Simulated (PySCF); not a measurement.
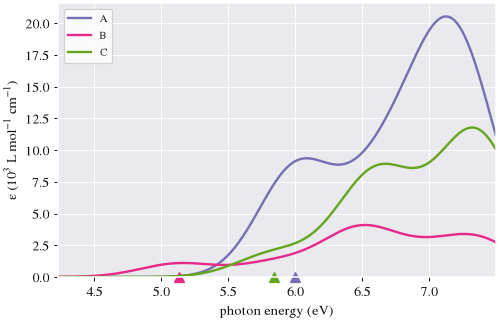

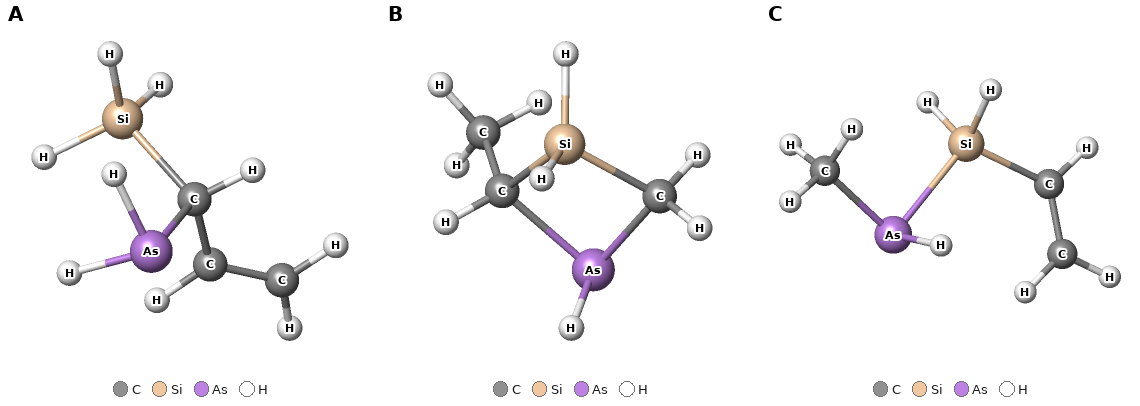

Related molecules: A is C₃H₉AsSi, SMILES C=C[C@@H]([SiH3])[AsH2]; B is C₃H₉AsSi, SMILES C[C@@H]1[SiH2]C[AsH]1; C is C₃H₉AsSi, SMILES C=C[SiH2][AsH]C. Vertical TDDFT absorption, CAM-B3LYP/def2-SVPD with PySCF, at a GFN2-xTB geometry (no frequency check); Gaussians of 1/e half-width 0.40 eV, triangles mark S1, and the range ends where the computed states of one molecule run out.

> How does the lowest singlet move?

A: 6.00 eV (f = 0.192, mainly HOMO → LUMO (87 %)); B: 5.13 eV (f = 0.026, mainly HOMO → LUMO (96 %)); C: 5.84 eV (f = 0.045, mainly HOMO → LUMO (83 %)). From A to B it shifts 0.87 eV to the red. From A to C it shifts 0.15 eV to the red.

> And the brightest state of each within the range drawn?

A: S5 at 7.10 eV, f = 0.25; B: S3 at 6.47 eV, f = 0.09; C: S4 at 6.65 eV, f = 0.17.

Limits of at least one run: core orbitals are frozen in the response; one conformer of a flexible molecule; the tight-binding geometry is rougher than a DFT one and adds to the error.

Cost: 3 timed runs behind this (TDDFT CAM-B3LYP/def2-SVPD; inputs of 14 atoms) took 49 to 65 s of wall time each, on one thread of Arm Neoverse V1. The hosts were shared, so the times are rough.
